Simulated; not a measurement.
**NaIO3: single-point calculation**

The run: single-point calculation of NaIO3 (R3m, 5 atoms in the cell). Method and program: DFT, PBE, plane waves, PAW, no spin polarisation.

The structure is a generated one, with these elements put on the sites of a known structure type; it need not be a known phase. Figures and captions count atoms from 1; the log counts them from 0 in places.

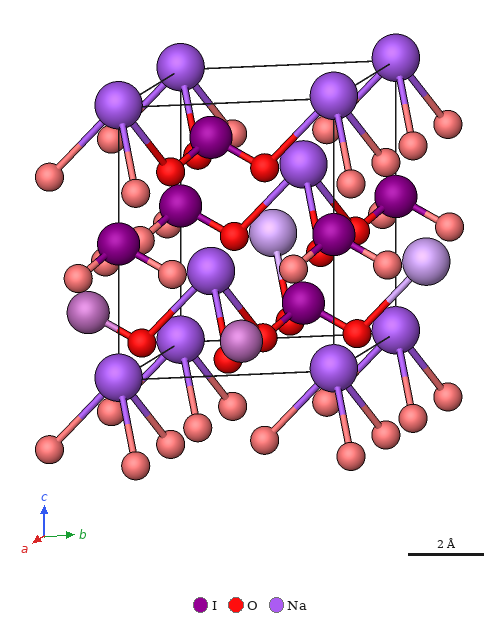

*The structure (ball-and-stick view of the cell 3 times as large as that of the calculation, set on its symmetry axes, seen slightly off an axis; neighbours outside the cell are drawn fainter).*

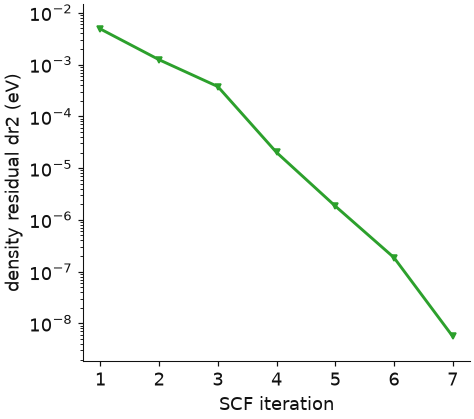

*Convergence of the self-consistent field: density residual dr2 against the SCF iteration.*

The residual falls at every step.

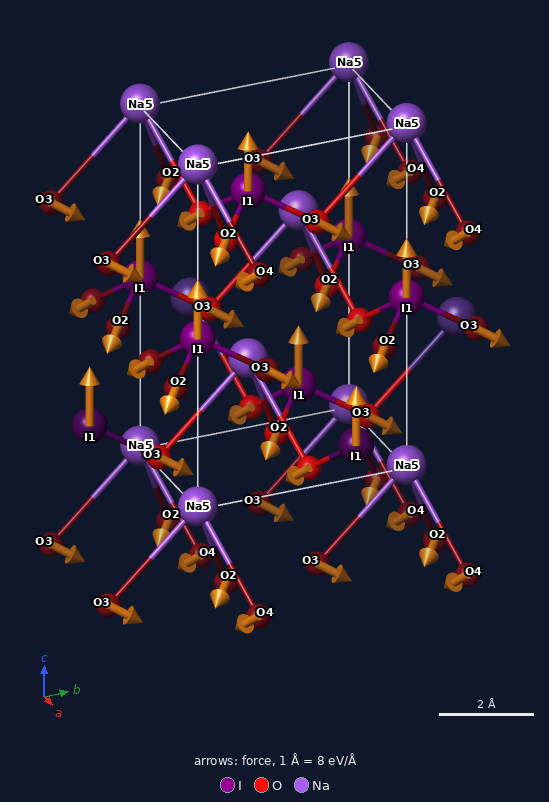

*Forces on the atoms as orange arrows (ball-and-stick view of the cell 3 times as large as that of the calculation, set on its symmetry axes, seen slightly off an axis; neighbours outside the cell are drawn fainter; atoms are numbered from 1 in the order of the input); the smallest are left out.*

The largest act on I1 (10.36 eV/Å); all 3 O atoms (6.90 eV/Å). The geometry is not a stationary point of this energy.

The input that produced these results follows, with the program's output.

### Input
```yaml
crystal:
  lattice:
    - [2.985747, 1.723817, 2.488028]
    - [-2.985747, 1.723817, 2.488028]
    - [0.0, -3.447643, 2.488028]
  atoms:
    - { symbol: I, position: [0.5, 0.5, 0.5] }
    - { symbol: O, position: [0.5442, 0.1072, 0.5442] }
    - { symbol: O, position: [0.5442, 0.5442, 0.1072] }
    - { symbol: O, position: [0.1072, 0.5442, 0.5442] }
    - { symbol: Na, position: [0.0093, 0.0093, 0.0093] }
  symmetry: { tolerance: 0.0003 }
kpoints:
  mp_grid: { grid: [4, 4, 4], shift: [0, 0, 0] }
magnetization:
  spin_polarized: false
scf:
  occupations: { method: fermi_dirac }
hamiltonian:
  pseudopotentials: { kind: paw }
  xc: pbe
basis:
  ecutwfc: 420
  ecutrho_ratio: 4
output:
  forces: true
  stress: true
  eigenvalues: true
```

Launched with:
```bash
dft run input.yaml --threads 1 --pin off --max-ram 2560MiB --backend cpu --events-out ev --progress --plain --runs-dir out
```

### Output
```
Warning: crystal.lattice misses the space group found at crystal.symmetry.tolerance 3.0e-4 in a digit that the deck types, which is why this is a warning: making the lattice exact moves one of its numbers by a whole unit of that number's last typed decimal, or more. The operation that it misses by the most changes a squared length by the fraction 2.79e-6. The run uses the lattice that is a stretch of the typed one, with no rotation, onto the one that keeps every operation to a double's rounding (on a very oblique basis the stretch itself rounds by more); the deck's lattice vector that moved farthest moved by 3.07e-6 Å. To run the lattice as typed, set crystal.symmetry.tolerance under 2.78e-6, the least fraction by which an operation that the lattice misses changes a squared length (the same key also sets how far an atom may lie from its image, so lowering it can lose operations that the atoms keep only within it), or set crystal.symmetry.detect: false (a key that needs symmetry detection or time reversal refuses this as the deck is read). crystal.lattice made exact, in Å and degrees: [[2.9857454115521134, 1.7238194170905903, 2.4880290392710362], [-2.9857454115521134, 1.7238194170905903, 2.4880290392710362], [0.0, -3.447643334182378, 2.4880259214619964]]. Pasted over the deck's crystal.lattice, beside positions in fractional coordinates, it runs the same cell (given as lengths and angles, that cell in the form's own orientation, a rigid turn of the misfit's size from the one run here, for which a checkpoint.post_process_only pass over this run's state can be refused: where this run relaxes nothing, give such a pass this deck's own crystal.lattice, as typed; behind a relaxation, as crystal.lattice, the state's own cell, identity.cell in its checkpoint.json), and a matrix so pasted ends this notice, except on a very skew basis of the lattice, where the rounding of the pasted numbers themselves can read as a misfit: the cell is then moved again, and that move is told again. The lattice as run is in this notice's lattice.as_run_ang field (Run.prep()["deck_notices"] in Python, the deck_notice line of an events file, deck_notices of dft run --dry-run=json, or deck_notices in record.json in the deck's checkpoint.write directory).
Engine: dft, aarch64-unknown-linux-gnu
Pseudopotentials: kind: paw
Pseudopotential: I, paw, valence charge 17, recommended cutoff 420 eV (normal), I.paw
Pseudopotential: O, paw, valence charge 6, recommended cutoff 420 eV (normal), O.paw
Pseudopotential: Na, paw, valence charge 9, recommended cutoff 420 eV (normal), Na.paw
Functional definition: PBE
  parameter kappa = 0.804
  parameter beta = 0.06672455060314922
  exchange = pbe_x(kappa = kappa, mu = beta*pi^2/3)
  correlation = pbe_c(beta = beta)
Crystal: 5 atoms, lattice volume = 76.834 Å³
Basis set: ecut = 420 eV, 1479 PW (Γ), exchange–correlation on 60×60×60 points (8 copies of the dense FFT grid, shifted against one another)
Bands: 27, of which v1, the nominal top of the filled ones, is band 22 counted from 1 (21 counted from 0)
Symmetry: 6 space group operations
Space group: R3m (ITA 160), of the structure as read, at distance tolerance 1.3e-3 Å
k-points: 13 of 64 (time reversal used)
Non-local potential: I, projectors of the file, l = 0: 2, l = 1: 2, l = 2: 2, l = 3: 2
Non-local potential: O, projectors of the file, l = 0: 2, l = 1: 2, l = 2: 1
Non-local potential: Na, projectors of the file, l = 0: 3, l = 1: 2, l = 2: 1
PAW form: soft (Blöchl's): semilocal exchange-correlation on the pseudo side does not see the compensation charge
PAW one-centre angular grid: I, 590 points (default); XC on 64 Gauss nodes
PAW one-centre angular grid: O, 110 points (default); XC on 64 Gauss nodes
PAW one-centre angular grid: Na, 110 points (default); XC on 64 Gauss nodes
Initial density: superposition of atomic densities (neutral atoms: chi_scale 0, normalization atom), corrected by the library's trained network
Initial wavefunctions: pseudopotential atomic-orbital guess
Functional: x = pbe(κ = 0.804, μ = 0.2195149727645171), c = pbe(β = 0.06672455060314922)
SCF iter   1: F=—  HF=-10696.475790 eV  |F-HF|=—  |Δ(HF+E_count)|=         —  Δρ=3.48e-3  dr2=4.87e-3  ethr=1.77e-3  ⟨swp⟩=6.9  Hψ=1952  notcnv=0
preconditioner: auto → Resta (q_TF=auto, 2.486 Å⁻¹)  ε∞=2.9  [insulator: Δε(μ)=2.995 eV  Ē_g=17.425 eV  σ=0.100 eV  W_gap=1.00  n_scr=18 (ndim 8)  ℏωp=24.0 eV  f_vac=0.172  D(μ)=0.00/eV (n_scr^D=0)  ε∞_Penn≈2.9]
SCF iter   2: F=—  HF=-10696.478779 eV  |F-HF|=—  |Δ(HF+E_count)|=   2.99e-3  Δρ=1.95e-3  dr2=1.24e-3  ethr=1.11e-5  ⟨swp⟩=2.4  Hψ=727  notcnv=0
SCF iter   3: F=—  HF=-10696.479606 eV  |F-HF|=—  |Δ(HF+E_count)|=   8.28e-4  Δρ=7.38e-4  dr2=3.76e-4  ethr=2.82e-6  ⟨swp⟩=2.0  Hψ=487  notcnv=0
SCF iter   4: F=—  HF=-10696.479600 eV  |F-HF|=—  |Δ(HF+E_count)|=   6.02e-6  Δρ=1.74e-4  dr2=2.01e-5  ethr=8.54e-7  ⟨swp⟩=2.0  Hψ=477  notcnv=0
SCF iter   5: F=—  HF=-10696.479651 eV  |F-HF|=—  |Δ(HF+E_count)|=   5.06e-5  Δρ=4.79e-5  dr2=1.85e-6  ethr=4.56e-8  ⟨swp⟩=2.1  Hψ=522  notcnv=0
SCF iter   6: F=—  HF=-10696.479652 eV  |F-HF|=—  |Δ(HF+E_count)|=   8.55e-7  Δρ=1.90e-5  dr2=1.87e-7  ethr=4.22e-9  ⟨swp⟩=2.1  Hψ=561  notcnv=0
SCF iter   7: F=-10696.479652 eV  HF=-10696.479652 eV  |F-HF|=1.62e-9  |Δ(HF+E_count)|=   5.96e-8  Δρ=3.62e-6  dr2=5.63e-9  ethr=2.27e-10  ⟨swp⟩=7.5  Hψ=1571  notcnv=0
SCF 1 converged in 7 iterations: F = -10696.479652 eV  dr2 = 5.63e-9
  greatest PAW one-centre occupation: 1.000 electrons in one spin orbital (limit 2), on the I atom at site 0 (counted from 0), in its partial waves of l = 2
SCF converged after 7 iterations
Free energy (F): -10696.479652 eV
Harris-Foulkes:  -10696.479652 eV  (|F-HF|=1.62e-9)
Internal energy: -10696.479652 eV  (E = F + TS)
E sigma→0 (E₀):  -10696.479652 eV
Entropy (-TS):   -0.000000 eV (-0.000 meV/atom)
Fermi energy:    8.178476 eV
--- Per-component energies (eV) ---
  E_band       = -642.158708
  E_kinetic    = 853.874537
  E_local      = -4608.485513  (includes V_loc(G=0)·N_el)
  E_nonlocal   = 171.205132
  E_hartree    = 1986.998441
  E_xc         = -392.582909
  E_vxc        = -466.719946  (∫ρ·V_xc dr)
  E_paw        = -5556.468751  (= ΣΔE_a)
  E_vpaw       = -566.037346  (= ΣTr[D̂ρ^β])
  E_aug_tail   = 0.007138  (compensation charges beyond the density's cutoff)
  E_ewald      = -3151.027727
  E_smearing   = -0.000000  (= −TS)
  E_closure    = 0.000000  (closes the sum)
  Σ components = -10696.479652   (vs F -10696.479652, Δ=0.00e0)
--- Forces (eV/Å), atoms counted from 1 ---
  atom   1  I      0.00000000    -0.00000624    10.35675171
  atom   2  O      5.21879133    -3.01306856    -3.35104980
  atom   3  O      0.00000000     6.02614318    -3.35104435
  atom   4  O     -5.21879133    -3.01306856    -3.35104980
  atom   5  Na     0.00000000     0.00000018    -0.30369208
  max |Σ_I F_I| component: 8.43e-5 eV/Å
--- Stress (GPa, compression-positive) ---
       33.100626       0.000000       0.000000
        0.000000      33.100626       0.000007
        0.000000       0.000007      21.535397
  P = ⅓ Tr σ = 29.2455 GPa (292.455 kbar)
--- Band table (eV; the first three rows and the last of 13) ---
  k-point 0: bands = ["-45.2378", "-40.7667", "-40.7667", "-40.5455", "-40.5455", "-40.4743", "-17.1449", "-17.1411", "-17.1411", "-16.1428", "-12.2304", "-12.2304", "-2.5060", "-0.9558", "-0.9558", "-0.5435", "3.5224", "3.5224", "3.7624", "3.7624", "3.9989", "4.0700", "9.6879", "14.6972", "14.6972", "15.0126", "15.6363"]
  k-point 1: bands = ["-45.2378", "-40.7667", "-40.7662", "-40.5456", "-40.5453", "-40.4744", "-17.1504", "-17.1431", "-17.1406", "-16.0426", "-12.4122", "-12.2254", "-3.1489", "-1.0935", "-0.8756", "0.7575", "3.2363", "3.2828", "3.6170", "3.8137", "4.0763", "4.4138", "10.3598", "13.3725", "14.3074", "14.5132", "14.9625"]
  k-point 2: bands = ["-45.2378", "-40.7667", "-40.7657", "-40.5457", "-40.5452", "-40.4744", "-17.1574", "-17.1431", "-17.1401", "-15.9338", "-12.6031", "-12.2204", "-3.5327", "-1.0150", "-0.7905", "1.3425", "3.0172", "3.3190", "3.5540", "3.8319", "4.0435", "4.9330", "11.4270", "12.2975", "12.8328", "14.0391", "14.8744"]
  k-point 12: bands = ["-45.2376", "-40.7652", "-40.7652", "-40.5453", "-40.5453", "-40.4747", "-17.1492", "-17.1442", "-17.1442", "-15.5731", "-12.6694", "-12.6694", "-5.7121", "0.8414", "1.3071", "1.3071", "2.4321", "2.4321", "4.3000", "4.3000", "4.7063", "6.6781", "9.9341", "9.9341", "11.5863", "11.8432", "15.4449"]
```

### Results in brief

- outcome: converged
- space group (tolerance 0.01 Å): R3m (160)
- electrons treated: 44
- free energy: −10696.4797 eV
- Fermi energy: 8.178 eV
- pressure: 29.25 GPa
- largest force (length of the vector): 10.357 eV/Å
- hardware: 1 thread of an Arm (aarch64) CPU, shared host
- wall time: 2.5 s
- peak memory: 0.32 GiB

### Remarks

Settings chosen away from the usual ones: basis.ecutrho_ratio set to 4. The program warns: the structure was made exactly symmetric. The cell is under a pressure of 29 GPa at this level, so it is not at its equilibrium volume.
